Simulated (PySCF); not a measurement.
## Electronic structure of C$_{4}$NiO$_{2}$S$_{2}$ (SMILES [O+]#[C-]->[Ni](<-[C-]#[O+])(<-[C-]#[S+])<-[C-]#[S+]) in real space

Input

```
{"job": {"kind": "uv", "xc": "wB97X-D", "basis": "def2-SVPD", "ip": false, "nstates": 15}, "charge": 0, "multiplicity": 1}
Ni    -0.031475    -0.012071    -0.022641
C     -0.095337     0.013903     1.764266
S     -0.084016     0.033964     3.306436
C      1.668819    -0.040071    -0.572816
S      3.151888    -0.051710    -0.994305
C     -0.845692     1.473400    -0.696600
O     -1.321582     2.421833    -1.106091
C     -0.899537    -1.484712    -0.657957
O     -1.410326    -2.423967    -1.045943
```

Launched as:

```sh
OMP_NUM_THREADS=1 python probes_run.py task.json out
```

Geometry: PBE0-D3(BJ)/def2-SVP.

Theory: wB97X-D/def2-SVPD, SCF density, gas phase (PySCF).

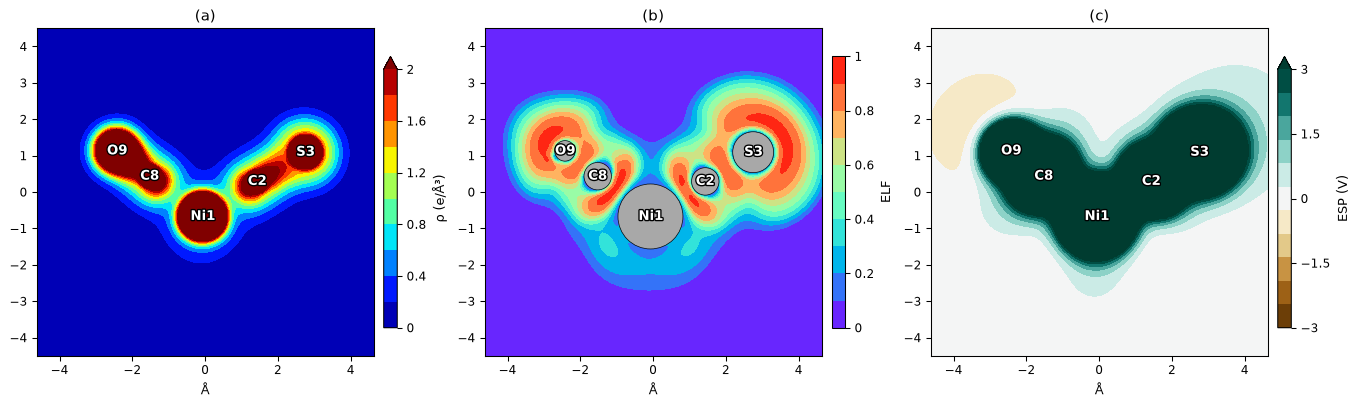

Figure 1. (a) electron density; (b) ELF; (c) electrostatic potential on the plane of atoms C2, Ni1 and C8. Grey discs cover the atomic cores in the ELF map.

Question: What do the fields say about this system?

Answer:
- The plane passes through Ni, C, S and O nuclei.
- C–O (1.14 Å): ρ is about 4 e/Å³ halfway; the ELF peaks at about 0.85 between the atoms: a multiple bond.
- C–S (1.54 Å): the density is about 1.9 e/Å³ at the midpoint; the ELF peaks at about 0.90 between the atoms (localised, covalent bonding).
- C–Ni (1.79 Å): ρ at the midpoint is about 0.98 e/Å³; the ELF peaks at about 0.90 in the valence shell of C, 0.5 Å from its nucleus, and is about 0.25 at the midpoint.
- The ELF also peaks beside O9 and S3, away from the bonds: lone-pair regions.
- In this plane, outside the dense part of the molecule, the potential is most negative (−0.5 V) near O9.

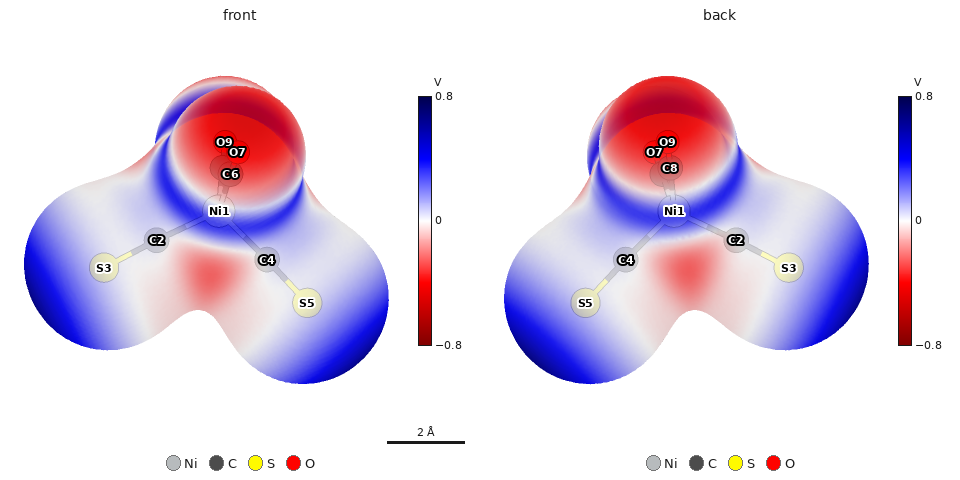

Figure 2. The electrostatic potential painted on the density surface at 0.001 e/bohr³, seen from the front and from behind; red is negative and blue positive.

Question: Where is the surface potential most negative and most positive?

Answer: The most negative region (about −0.5 V) lies over O7 and O9, the most positive (about +0.6 V) over S3 and S5.

Question: How polar is the molecule by this calculation?

Answer: Its dipole moment is 1.17 D.

The TDDFT wB97X-D/def2-SVPD run behind this (9 atoms in its input) needed 2.4 min of wall time on one thread of Arm Neoverse N1, with a peak memory of 1 GiB. The host was shared, so the time is rough.
